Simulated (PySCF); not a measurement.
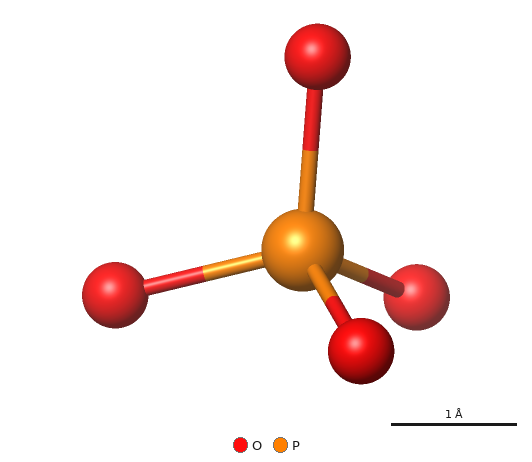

Every bond is drawn as one stick, whatever its order.

The species has charge −3 and is a spin singlet. The computed structure is the end point of a PBE0-D3(BJ)/def2-TZVP optimisation. No frequency run is at hand to confirm it as a minimum.

Count the atoms of each element.

PO₄³⁻, 5 atoms: 1 phosphorus and 4 oxygen.

What is its SMILES?

O=P([O-])([O-])[O-]

How many atoms are distinct by symmetry?

2: 4 O, 1 P.

How many bonds of each kind are drawn?

4 O–P.

Which point group does it belong to?

Td.

Run time: the WP04/pcSseg-2 NMR shielding run behind this (5 atoms in its input) took 19 s of wall time on one thread of Arm Neoverse V1, with a peak memory of 0.74 GiB. The host was shared, so the time is rough.
